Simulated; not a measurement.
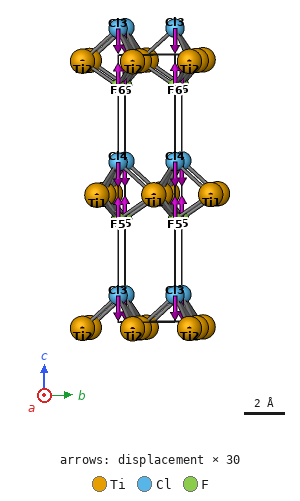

This is a relaxation of a crystal of TiClF (a generated structure, set up in P6_3mc). The starting structure is drawn; purple arrows show the displacements (the part carried along by the change of the cell is left out), magnified 30 times.

Style: ball-and-stick. Shown: the cell of the calculation, from a free direction.

Level of theory: DFT PBE, scalar-relativistic, plane waves, PAW. (plane-wave cutoff 420 eV; k-point mesh 12 × 12 × 2; occupations gaussian; smearing width 0.02 eV; no spin polarisation; cell relaxed at fixed volume; force threshold 0.01 eV/Å; at most 30 steps)

> What happened in the run?

The energy falls by 3.8 meV per atom in 2 accepted moves (3 points after the start). Largest force component: 0.27 eV/Å at the start, 0.0057 eV/Å at the end. Pressure: −2.20 GPa at the start and −0.08 GPa at the end. The SCF was repeated once at an unchanged geometry on a basis and grid sized afresh for the cell, which shifted the energy by 0.1 meV per atom at most. The largest moves relative to the cell, 0.043 Å, are those of Cl3 and Cl4. Cl4 goes along −c. Largest moves by element: Cl 0.043 Å, F 0.040 Å, Ti 0.003 Å. The drawn cell changes at constant volume: a = b 3.119 → 3.091 Å (−0.9 %), c 13.412 → 13.659 Å (+1.8 %). Some distances before and after: Ti1–Ti1 3.119 → 3.091 Å, Ti1–Cl4 2.439 → 2.415 Å, Ti1–F5 2.188 → 2.167 Å. The space group stays P6_3mc (No. 186). The run took 58 s on 1 thread of Intel(R) Xeon(R) Processor @ 2.70GHz (shared host), peak memory 0.45 GiB.
